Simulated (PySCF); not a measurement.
# C4H8ClNO: runs on many settings, part 2 of 2

PySCF 2.14.0. Atoms count from 0.

## 5. NMR shieldings: PBE0/aug-cc-pVDZ

The job: settings as JSON, then the geometry in Å.

```
{"job": {"kind": "nmr", "xc": "PBE0", "basis": "aug-cc-pVDZ", "pop": false, "scf": {"damp": 0.1}}, "charge": 0, "multiplicity": 1}
N     -2.318486     0.863715    -0.279607
C     -1.307626     0.021577     0.039123
O     -1.289214    -0.599393     1.077219
C     -0.230811    -0.071069    -1.031865
C      0.984325    -0.855781    -0.543018
C      1.749878    -0.107207     0.534137
Cl     2.426383     1.418273    -0.102942
H     -3.075643     0.983324     0.372541
H     -2.328704     1.392356    -1.132655
H     -0.664828    -0.566000    -1.903597
H      0.070650     0.935946    -1.326780
H      0.645035    -1.798103    -0.107740
H      1.645747    -1.072458    -1.383426
H      2.593914    -0.692338     0.897627
H      1.094968     0.155145     1.363415
```

With the program's defaults for keys left out, this is: GIAO PBE0/aug-cc-pVDZ NMR shielding, non-relativistic, gas phase.

Standard output:

```text
damping 0.10 in the first 6 cycles
final grid: 121760 points
cycle   1  E = -746.8722567436  dE =  9.809e-01  |g| = 8.119e-01  |ddm| = 8.799e+00
cycle   2  E = -746.6003548650  dE =  2.719e-01  |g| = 1.431e+00  |ddm| = 3.069e+00
cycle   3  E = -746.2629856514  dE =  3.374e-01  |g| = 1.979e+00  |ddm| = 4.255e+00
cycle   4  E = -742.5536194474  dE =  3.709e+00  |g| = 3.533e+00  |ddm| = 1.038e+01
cycle   5  E = -733.9027648529  dE =  8.651e+00  |g| = 6.641e+00  |ddm| = 2.034e+01
cycle   6  E = -676.1525166919  dE =  5.775e+01  |g| = 1.248e+01  |ddm| = 5.797e+01
cycle   7  E = -658.2523975939  dE =  1.790e+01  |g| = 1.273e+01  |ddm| = 1.026e+02
cycle   8  E = -711.4323686785  dE = -5.318e+01  |g| = 8.129e+00  |ddm| = 9.688e+01
cycle   9  E = -721.2753921724  dE = -9.843e+00  |g| = 7.879e+00  |ddm| = 5.434e+01
cycle  10  E = -741.8833026820  dE = -2.061e+01  |g| = 3.727e+00  |ddm| = 2.654e+01
cycle  11  E = -730.6947949213  dE =  1.119e+01  |g| = 5.468e+00  |ddm| = 3.174e+01
cycle  12  E = -746.6032782281  dE = -1.591e+01  |g| = 1.343e+00  |ddm| = 3.063e+01
cycle  13  E = -746.8441224994  dE = -2.408e-01  |g| = 9.215e-01  |ddm| = 3.219e+00
cycle  14  E = -747.0006738352  dE = -1.566e-01  |g| = 2.308e-01  |ddm| = 1.693e+00
cycle  15  E = -747.0123807724  dE = -1.171e-02  |g| = 5.232e-02  |ddm| = 4.895e-01
cycle  16  E = -747.0129538878  dE = -5.731e-04  |g| = 1.984e-02  |ddm| = 1.383e-01
cycle  17  E = -747.0130428106  dE = -8.892e-05  |g| = 6.666e-03  |ddm| = 4.297e-02
cycle  18  E = -747.0130526046  dE = -9.794e-06  |g| = 1.808e-03  |ddm| = 1.335e-02
cycle  19  E = -747.0130534343  dE = -8.297e-07  |g| = 6.374e-04  |ddm| = 5.029e-03
cycle  20  E = -747.0130535372  dE = -1.029e-07  |g| = 1.683e-04  |ddm| = 1.736e-03
cycle  21  E = -747.0130535439  dE = -6.683e-09  |g| = 3.940e-05  |ddm| = 4.059e-04
cycle  22  E = -747.0130535442  dE = -2.972e-10  |g| = 2.083e-05  |ddm| = 1.240e-04
converged SCF energy = -747.0130535442

GIAO shielding tensors (ppm)
atom      isotropic    diamagn.    paramagn.     s11        s22        s33       span
  0 N      168.482     288.201    -119.719     77.804    172.125    255.516    177.713
  1 C       29.797     234.060    -204.264    -54.368     33.034    110.724    165.092
  2 O      -35.364     393.755    -429.120   -319.006   -141.636    354.549    673.555
  3 C      167.292     226.956     -59.664    149.753    158.614    193.511     43.758
  4 C      167.023     203.638     -36.614    156.856    164.627    179.586     22.730
  5 C      148.235     227.445     -79.210    116.173    147.699    180.832     64.659
  6 Cl     912.664    1141.772    -229.108    762.308    885.716   1089.970    327.662
  7 H       26.983      36.056      -9.073     22.552     23.425     34.971     12.420
  8 H       26.851      30.816      -3.966     22.630     25.827     32.095      9.465
  9 H       29.531      27.143       2.388     24.449     29.173     34.973     10.524
 10 H       28.678      28.393       0.286     23.893     30.458     31.685      7.792
 11 H       29.236      25.797       3.439     25.298     27.139     35.270      9.972
 12 H       30.141      27.966       2.175     25.577     28.731     36.115     10.538
 13 H       27.955      29.586      -1.631     21.483     27.919     34.464     12.980
 14 H       27.755      28.730      -0.976     22.369     27.449     33.446     11.077
```

Wall time 3.8 min (1 thread of Intel Xeon at 2.50GHz, shared host); peak memory 0.88 GiB.

Key values: δ C1 167.6, C5 49.2, C4 30.4, C3 30.1, H8 5.01, H7 4.88 ppm.

## 6. Shielding tensors: LC-wPBE/pcSseg-1

The job, as its differences from that of step 5:

```diff
@@ -1,2 +1,2 @@
-{"job": {"kind": "nmr", "xc": "PBE0", "basis": "aug-cc-pVDZ", "pop": false, "scf": {"damp": 0.1}}, "charge": 0, "multiplicity": 1}
+{"job": {"kind": "nmr", "xc": "LC-wPBE", "basis": "pcSseg-1", "pop": true}, "charge": 0, "multiplicity": 1}
 N     -2.318486     0.863715    -0.279607
```

Level: GIAO LC-wPBE/pcSseg-1 NMR shielding, non-relativistic, gas phase.

Standard output:

```text
coarse grid: 13080 points
cycle   1  E = -746.8512957913  dE =  1.291e+00  |g| = 9.264e-01  |ddm| = 3.313e+00
cycle   2  E = -746.7573495731  dE =  9.395e-02  |g| = 1.264e+00  |ddm| = 1.663e+00
cycle   3  E = -747.0307002322  dE = -2.734e-01  |g| = 9.630e-02  |ddm| = 9.947e-01
cycle   4  E = -747.0324718386  dE = -1.772e-03  |g| = 5.059e-02  |ddm| = 1.036e-01
cycle   5  E = -747.0330300058  dE = -5.582e-04  |g| = 8.410e-03  |ddm| = 4.486e-02
cycle   6  E = -747.0330597306  dE = -2.972e-05  |g| = 3.492e-03  |ddm| = 1.606e-02
cycle   7  E = -747.0330642611  dE = -4.530e-06  |g| = 1.161e-03  |ddm| = 6.322e-03
final grid: 121760 points
cycle   8  E = -747.1001785878  dE = -5.980e-05  |g| = 6.671e-03  |ddm| = 2.352e-02
cycle   9  E = -747.1001805708  dE = -1.983e-06  |g| = 6.781e-03  |ddm| = 7.928e-03
cycle  10  E = -747.1001880162  dE = -7.445e-06  |g| = 1.117e-03  |ddm| = 4.412e-03
cycle  11  E = -747.1001882667  dE = -2.505e-07  |g| = 3.481e-04  |ddm| = 8.333e-04
cycle  12  E = -747.1001882983  dE = -3.156e-08  |g| = 1.032e-04  |ddm| = 4.397e-04
cycle  13  E = -747.1001883025  dE = -4.234e-09  |g| = 3.096e-05  |ddm| = 1.819e-04
cycle  14  E = -747.1001883030  dE = -5.498e-10  |g| = 1.331e-05  |ddm| = 7.783e-05
converged SCF energy = -747.1001883030

GIAO shielding tensors (ppm)
atom      isotropic    diamagn.    paramagn.     s11        s22        s33       span
  0 N      156.723     322.324    -165.601     57.301    156.249    256.620    199.319
  1 C       11.961     246.832    -234.871    -80.755     14.804    101.836    182.591
  2 O      -75.097     403.772    -478.869   -390.670   -191.639    357.018    747.688
  3 C      160.329     253.373     -93.044    142.651    151.629    186.707     44.056
  4 C      163.113     246.149     -83.036    152.943    160.701    175.694     22.751
  5 C      143.950     246.522    -102.572    113.520    144.056    174.273     60.752
  6 Cl     908.854    1146.749    -237.895    746.176    884.481   1095.906    349.730
  7 H       27.145      29.852      -2.707     22.422     22.854     36.158     13.735
  8 H       27.008      31.703      -4.695     22.417     26.205     32.402      9.985
  9 H       29.745      30.857      -1.112     24.570     29.080     35.583     11.013
 10 H       29.178      32.050      -2.872     24.043     31.460     32.030      7.988
 11 H       29.467      30.439      -0.972     25.111     27.216     36.075     10.964
 12 H       30.331      29.930       0.401     25.418     28.640     36.934     11.516
 13 H       28.269      28.505      -0.236     21.561     27.837     35.410     13.849
 14 H       28.013      29.821      -1.808     22.491     27.720     33.828     11.337
```

It took 2.3 min on 1 thread of Intel Xeon at 2.50GHz, shared host; peak memory 0.8 GiB.

Key values: δ C1 179.1, C5 47.1, C3 30.7, C4 27.9, H8 4.77, H7 4.64 ppm.

## 7. Run by run: NMR shifts

Shifts (ppm) of some atoms, chosen among heavy atoms and hydrogens apart, means over like atoms, with basis size and wall time:

```
             run     C1    C5    C4    H7    H9     N0     O2  functions     time
   PBE0/pcSseg-1  172.5  50.5  30.2  4.65  2.40  115.7  413.4        166    2 min
    KT2/pcSseg-1  160.3  51.5  32.0  4.51  2.46  112.6  383.4        166  2.7 min
PBE0/aug-cc-pVDZ  167.6  49.2  30.4  4.88  2.75  103.1  372.6        237  3.8 min
LC-wPBE/pcSseg-1  179.1  47.1  27.9  4.64  2.32  112.8  415.3        166  2.3 min
```

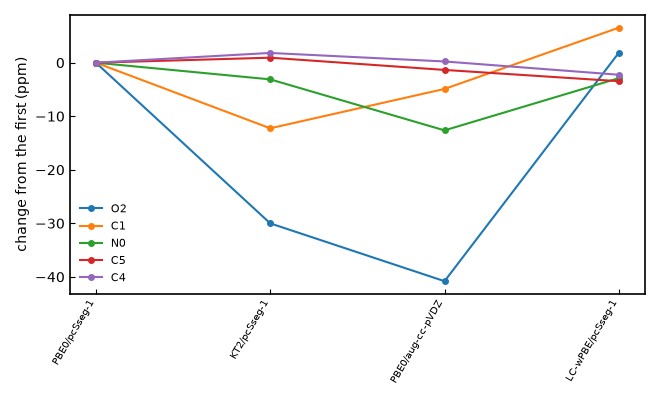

How five of the tabulated atoms move from run to run.

## 8. Summary of results

The summary covers parts 1 to 2.

```
                                                              quantity                             value
                                13C shifts against TMS (PBE0/pcSseg-1)       172.5, 50.5, 30.3, 30.2 ppm
1H shifts against TMS (PBE0/pcSseg-1, means over atoms taken as alike)  4.84, 4.65, 3.82, 2.40, 1.95 ppm
                                15N shifts against NH3 (PBE0/pcSseg-1)                         115.7 ppm
                                17O shifts against H2O (PBE0/pcSseg-1)                         413.4 ppm
                               35Cl shifts against HCl (PBE0/pcSseg-1)                            55 ppm
                                       lowest singlet (PBE0/def2-SVPD)       5.79 eV (214 nm), f = 0.000
                              brightest single state of those computed       state 5, 7.49 eV, f = 0.059
                                                        lowest triplet                           5.28 eV
                                              range of the shift of O2                372.6 to 415.3 ppm
```

Single values in the summary come from the first run of each kind that ended normally (PBE0/pcSseg-1; PBE0/def2-SVPD), which need not be the best level. C1 (amide carbonyl carbon) lies farthest downfield among carbon, at 172.5 ppm; it is a carbonyl in resonance with an O or N lone pair, the region of acids, esters and amides. At PBE0/pcSseg-1: The largest span, 733 ppm, is at O2, where the paramagnetic term is -481 ppm. The first singlet state (HOMO→LUMO 0.83, HOMO→LUMO+1 0.11) lies at 5.79 eV and is dark; of the 6 states computed, the strongest absorption comes from states 5 to 6 together at 7.49 eV (the last computed, so partners may be missing). The lowest triplet lies 0.50 eV below the lowest singlet (triplets in Tamm-Dancoff, singlets in full TDDFT). Among the atoms with a shift in every run: In ppm, O2 moves most: its shift spreads over 42.7 ppm, from 372.6 (PBE0/aug-cc-pVDZ) to 415.3 (LC-wPBE/pcSseg-1).
